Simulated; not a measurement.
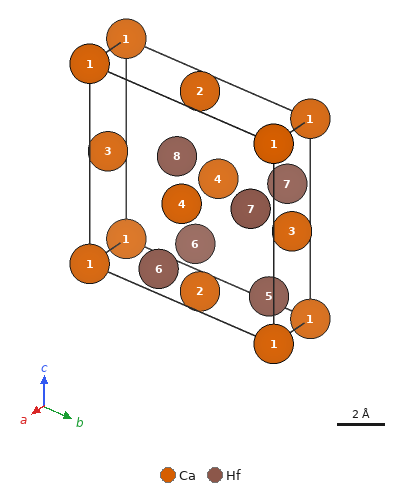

Fig. 1: The input geometry (spheres-only view of the cell of the calculation, seen slightly off an axis; atoms are numbered from 1 in the order of the input).

Run report: CaHf, single-point calculation

The run: single-point calculation of CaHf (F-43m, 8 atoms in the cell). Method and program: DFT PBE, scalar-relativistic, plane waves, PAW, no spin polarisation.

The structure was made by swapping elements on the sites of another compound; it need not be a known phase. It belongs to a series of runs on one base structure; here: zinc blende type (F-43m, No. 216); cell x4. Figures and captions count atoms from 1; the log counts them from 0 in places.

Input:
```yaml
crystal:
  lattice:
    - [-3.6396978074, 0.0, -3.6396978074]
    - [-3.6396978074, -7.2793956148, 3.6396978074]
    - [-3.6396978074, 7.2793956148, 3.6396978074]
  atoms:
    - { symbol: Ca, position: [0.0, 0.0, 0.0] }
    - { symbol: Ca, position: [0.5, 0.5, 0.0] }
    - { symbol: Ca, position: [0.5, 0.0, 0.5] }
    - { symbol: Ca, position: [0.0, 0.5, 0.5] }
    - { symbol: Hf, position: [0.5, 0.875, 0.125] }
    - { symbol: Hf, position: [0.0, 0.375, 0.125] }
    - { symbol: Hf, position: [1.0, 0.875, 0.625] }
    - { symbol: Hf, position: [0.5, 0.375, 0.625] }
basis:
  ecutwfc: 420
kpoints:
  mp_grid: { grid: [6, 4, 4] }
hamiltonian:
  xc: pbe
scf:
  occupations: { method: gaussian, width: 0.1 }
output:
  forces: true
  stress: true
  eigenvalues: true
```

Machine: 1 thread of Arm Neoverse V2, 24 GiB of memory available, shared host.

Run as:
```bash
dft run input.yaml --threads 1 --pin off --max-ram 2560MiB --backend cpu --events-out ev --progress --plain --runs-dir out
```

Log:
```
Engine: dft, aarch64-unknown-linux-gnu
Pseudopotentials: kind: paw
Pseudopotential: Ca, paw, valence charge 10, recommended cutoff 420 eV (normal), Ca.paw
Pseudopotential: Hf, paw, valence charge 26, recommended cutoff 420 eV (normal), Hf.paw
Functional definition: PBE
  parameter kappa = 0.804
  parameter beta = 0.06672455060314922
  exchange = pbe_x(kappa = kappa, mu = beta*pi^2/3)
  correlation = pbe_c(beta = beta)
Crystal: 8 atoms, lattice volume = 385.732 Å³
Basis set: ecut = 420 eV, 7545 PW (Γ), exchange–correlation on 72×120×120 points (8 copies of the dense FFT grid, shifted against one another)
Bands: 87, of which v1, the nominal top of the filled ones, is band 72 counted from 1 (71 counted from 0)
Symmetry: 16 space group operations
Space group: F-43m (ITA 216), of the structure as read, at distance tolerance 7.3e-5 Å
k-points: 28 of 96 (time reversal used)
Non-local potential: Ca, projectors of the file, l = 0: 3, l = 1: 2, l = 2: 2
Non-local potential: Hf, projectors of the file, l = 0: 3, l = 1: 2, l = 2: 2, l = 3: 3
PAW form: soft (Blöchl's): semilocal exchange-correlation on the pseudo side does not see the compensation charge
PAW one-centre angular grid: Ca, 110 points (default); XC on 64 Gauss nodes
PAW one-centre angular grid: Hf, 590 points (default); XC on 64 Gauss nodes
Initial density: superposition of atomic densities (neutral atoms: chi_scale 0, normalization atom), corrected by the library's trained network
Initial wavefunctions: pseudopotential atomic-orbital guess
Functional: x = pbe(κ = 0.804, μ = 0.2195149727645171), c = pbe(β = 0.06672455060314922)
SCF iter   1: F=—  HF=-70131.587553 eV  |F-HF|=—  |Δ(HF+E_count)|=         —  Δρ=3.63e-3  dr2=6.43e-2  ethr=1.77e-3  ⟨swp⟩=6.0  Hψ=8367  notcnv=0
preconditioner: auto → LDOS  [metal: Δε(μ)=0.003 eV  Ē_g=10.164 eV  σ=0.100 eV  W_gap=0.02  n_scr=80 (ndim 8)  ℏωp=16.9 eV  f_vac=0.038  D(μ)=28.19/eV (n_scr^D=296)  β→1.0]
SCF iter   2: F=—  HF=-70131.599977 eV  |F-HF|=—  |Δ(HF+E_count)|=   1.24e-2  Δρ=9.77e-4  dr2=4.45e-3  ethr=4.46e-5  ⟨swp⟩=3.0  Hψ=5213  notcnv=0
SCF iter   3: F=—  HF=-70131.603878 eV  |F-HF|=—  |Δ(HF+E_count)|=   3.90e-3  Δρ=7.71e-4  dr2=3.30e-3  ethr=3.09e-6  ⟨swp⟩=2.0  Hψ=4467  notcnv=0
SCF iter   4: F=—  HF=-70131.602221 eV  |F-HF|=—  |Δ(HF+E_count)|=   1.66e-3  Δρ=2.40e-4  dr2=3.13e-4  ethr=2.29e-6  ⟨swp⟩=2.0  Hψ=4438  notcnv=0
SCF iter   5: F=—  HF=-70131.601999 eV  |F-HF|=—  |Δ(HF+E_count)|=   2.22e-4  Δρ=1.04e-4  dr2=1.08e-4  ethr=2.17e-7  ⟨swp⟩=2.0  Hψ=4429  notcnv=0
SCF iter   6: F=—  HF=-70131.601980 eV  |F-HF|=—  |Δ(HF+E_count)|=   1.85e-5  Δρ=8.16e-5  dr2=5.44e-5  ethr=7.53e-8  ⟨swp⟩=3.0  Hψ=4725  notcnv=0
SCF iter   7: F=—  HF=-70131.601918 eV  |F-HF|=—  |Δ(HF+E_count)|=   6.19e-5  Δρ=3.69e-5  dr2=1.41e-5  ethr=3.78e-8  ⟨swp⟩=2.0  Hψ=2699  notcnv=0
SCF iter   8: F=—  HF=-70131.601916 eV  |F-HF|=—  |Δ(HF+E_count)|=   2.08e-6  Δρ=1.11e-5  dr2=9.11e-7  ethr=9.77e-9  ⟨swp⟩=3.0  Hψ=4625  notcnv=0
SCF iter   9: F=-70131.601916 eV  HF=-70131.601916 eV  |F-HF|=1.51e-8  |Δ(HF+E_count)|=   5.95e-9  Δρ=3.89e-6  dr2=8.27e-8  ethr=6.94e-11  ⟨swp⟩=7.5  Hψ=11757  notcnv=0
SCF 1 converged in 9 iterations: F = -70131.601916 eV  dr2 = 8.27e-8
  greatest PAW one-centre occupation: 0.999 electrons in one spin orbital (limit 2), on the Hf atom at site 7 (counted from 0), in its partial waves of l = 0
SCF converged after 9 iterations
Free energy (F): -70131.601916 eV
Harris-Foulkes:  -70131.601916 eV  (|F-HF|=1.51e-8)
Internal energy: -70131.464084 eV  (E = F + TS)
E sigma→0 (E₀):  -70131.533000 eV
Entropy (-TS):   -0.137833 eV (-17.229 meV/atom)
Fermi energy:    5.469849 eV
--- Per-component energies (eV) ---
  E_band       = -2122.246055
  E_kinetic    = 2794.560366
  E_local      = -35308.942152  (includes V_loc(G=0)·N_el)
  E_nonlocal   = -4721.815040
  E_hartree    = 15704.030311
  E_xc         = -1730.339758
  E_vxc        = -1723.229746  (∫ρ·V_xc dr)
  E_paw        = -31143.319786  (= ΣΔE_a)
  E_vpaw       = 5429.149300  (= ΣTr[D̂ρ^β])
  E_aug_tail   = -0.000029  (compensation charges beyond the density's cutoff)
  E_ewald      = -15725.637995
  E_smearing   = -0.137833  (= −TS)
  E_closure    = -0.000000  (closes the sum)
  Σ components = -70131.601916   (vs F -70131.601916, Δ=0.00e0)
--- Forces (eV/Å), atoms counted from 1 ---
  atom   1  Ca     0.00000000    -0.00381129    -0.00000000
  atom   2  Ca     0.00000000    -0.00381129    -0.00000000
  atom   3  Ca     0.00000000    -0.00381129    -0.00000000
  atom   4  Ca     0.00000000    -0.00381129    -0.00000000
  atom   5  Hf     0.00000000     0.00388310     0.00000000
  atom   6  Hf     0.00000000     0.00388310     0.00000000
  atom   7  Hf     0.00000000     0.00388310     0.00000000
  atom   8  Hf     0.00000000     0.00388310     0.00000000
  max |Σ_I F_I| component: 2.87e-4 eV/Å
--- Stress (GPa, compression-positive) ---
       -0.027540       0.000000       0.018035
        0.000000      -0.007550      -0.000000
        0.018035      -0.000000      -0.027540
  P = ⅓ Tr σ = -0.0209 GPa (-0.209 kbar)
--- Band table (eV; the first three rows and the last of 28) ---
  k-point 0: bands = ["-57.8482", "-57.8482", "-57.8482", "-57.8481", "-35.8678", "-35.8677", "-35.8677", "-35.8674", "-26.4612", "-26.4604", "-26.4604", "-26.4598", "-26.4584", "-26.4574", "-26.4574", "-26.4570", "-26.4561", "-26.4561", "-26.4557", "-26.4548", "-16.9161", "-16.9131", "-16.9131", "-16.9082", "-16.9075", "-16.9073", "-16.9073", "-16.9073", "-16.9066", "-16.9066", "-16.9066", "-16.9057", "-7.8172", "-7.8172", "-7.8171", "-7.8170", "-7.8168", "-7.8167", "-7.8167", "-7.8167", "-7.8160", "-7.8158", "-7.8156", "-7.8156", "-7.8156", "-7.8156", "-7.8156", "-7.8152", "-7.8152", "-7.8150", "-7.8150", "-7.8150", "-7.8149", "-7.8147", "-7.8147", "-7.8147", "-7.8147", "-7.8146", "-7.8143", "-7.8142", "1.4550", "2.9592", "2.9592", "3.7380", "4.8546", "4.8546", "4.9596", "5.0154", "5.0741", "5.5722", "5.5722", "5.5728", "5.5728", "5.6641", "5.6644", "5.6665", "5.6921", "5.6921", "5.7247", "5.7256", "6.0009", "6.0009", "6.0025", "6.0025", "6.0601", "6.0624", "6.5749"]
  k-point 1: bands = ["-57.8482", "-57.8482", "-57.8482", "-57.8481", "-35.8678", "-35.8677", "-35.8677", "-35.8674", "-26.4611", "-26.4605", "-26.4603", "-26.4599", "-26.4585", "-26.4579", "-26.4573", "-26.4570", "-26.4561", "-26.4558", "-26.4556", "-26.4548", "-16.9154", "-16.9132", "-16.9123", "-16.9082", "-16.9080", "-16.9074", "-16.9073", "-16.9072", "-16.9069", "-16.9067", "-16.9067", "-16.9061", "-7.8172", "-7.8171", "-7.8171", "-7.8170", "-7.8169", "-7.8168", "-7.8167", "-7.8167", "-7.8159", "-7.8158", "-7.8157", "-7.8156", "-7.8156", "-7.8156", "-7.8155", "-7.8152", "-7.8152", "-7.8151", "-7.8150", "-7.8150", "-7.8149", "-7.8148", "-7.8148", "-7.8147", "-7.8146", "-7.8145", "-7.8143", "-7.8142", "1.6013", "2.5955", "3.0295", "3.5468", "4.8700", "4.9186", "5.0977", "5.2067", "5.2703", "5.4639", "5.5534", "5.5537", "5.5810", "5.5814", "5.6230", "5.6340", "5.6565", "5.8419", "5.8455", "5.8464", "6.0050", "6.0064", "6.0117", "6.0394", "6.1496", "6.1734", "6.4190"]
  k-point 2: bands = ["-57.8482", "-57.8482", "-57.8481", "-57.8481", "-35.8678", "-35.8678", "-35.8676", "-35.8676", "-26.4608", "-26.4608", "-26.4601", "-26.4601", "-26.4584", "-26.4584", "-26.4572", "-26.4572", "-26.4559", "-26.4559", "-26.4550", "-26.4550", "-16.9139", "-16.9139", "-16.9103", "-16.9103", "-16.9077", "-16.9077", "-16.9070", "-16.9070", "-16.9069", "-16.9069", "-16.9069", "-16.9069", "-7.8172", "-7.8172", "-7.8170", "-7.8170", "-7.8169", "-7.8169", "-7.8167", "-7.8167", "-7.8158", "-7.8158", "-7.8157", "-7.8157", "-7.8156", "-7.8156", "-7.8154", "-7.8154", "-7.8151", "-7.8151", "-7.8150", "-7.8150", "-7.8148", "-7.8148", "-7.8148", "-7.8148", "-7.8144", "-7.8144", "-7.8144", "-7.8144", "2.0161", "2.0161", "3.2391", "3.2391", "4.8918", "4.8918", "5.2761", "5.2761", "5.4972", "5.4972", "5.5050", "5.5050", "5.5393", "5.5393", "5.5395", "5.5395", "5.8557", "5.8557", "5.9647", "5.9647", "5.9659", "5.9659", "6.1701", "6.1701", "6.3134", "6.3134", "6.5111"]
  k-point 27: bands = ["-57.8482", "-57.8482", "-57.8481", "-57.8481", "-35.8678", "-35.8678", "-35.8677", "-35.8677", "-26.4605", "-26.4605", "-26.4601", "-26.4601", "-26.4576", "-26.4576", "-26.4571", "-26.4571", "-26.4568", "-26.4568", "-26.4562", "-26.4562", "-16.9164", "-16.9164", "-16.9137", "-16.9137", "-16.9068", "-16.9068", "-16.9065", "-16.9065", "-16.9061", "-16.9061", "-16.9059", "-16.9059", "-7.8171", "-7.8171", "-7.8170", "-7.8170", "-7.8169", "-7.8169", "-7.8168", "-7.8168", "-7.8157", "-7.8157", "-7.8156", "-7.8156", "-7.8156", "-7.8156", "-7.8156", "-7.8156", "-7.8155", "-7.8155", "-7.8154", "-7.8154", "-7.8147", "-7.8147", "-7.8147", "-7.8147", "-7.8146", "-7.8146", "-7.8142", "-7.8142", "2.9603", "2.9603", "3.7384", "3.7384", "4.8534", "4.8534", "4.9607", "4.9607", "5.0145", "5.0145", "5.0736", "5.0736", "5.5733", "5.5733", "5.5741", "5.5741", "5.6899", "5.6899", "6.0005", "6.0005", "6.0024", "6.0024", "6.0600", "6.0600", "6.0612", "6.0612", "6.5759"]
```

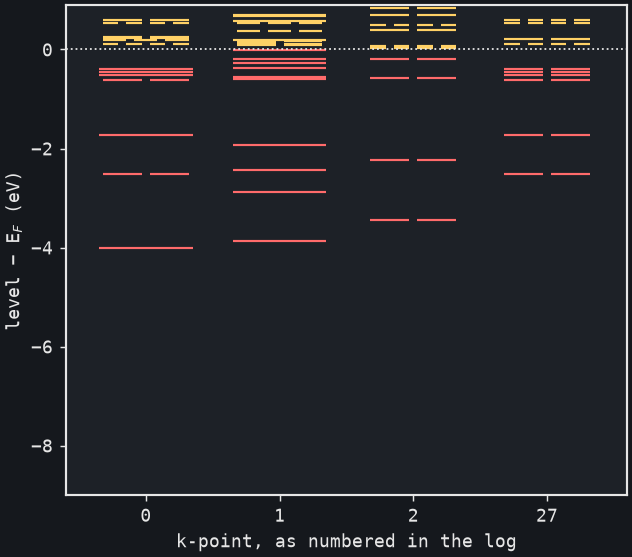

Fig. 2: Kohn–Sham levels near the Fermi level (dotted) at the few k-points that the log prints; levels within 0.02 eV of each other stand side by side. The system is metallic on the full mesh.

Results in brief:

```tsv
quantity	value
outcome	converged
space group (tolerance 0.01 Å)	F-43m (216)
electrons treated	144
free energy	−70131.6019 eV
Fermi energy	5.470 eV
gap on the k-point mesh	none (metallic)
pressure	−0.02 GPa
largest force (length of the vector)	0.004 eV/Å
wall time	91 s
peak memory	0.91 GiB
```

Spin–orbit coupling is left out, which matters for Hf.
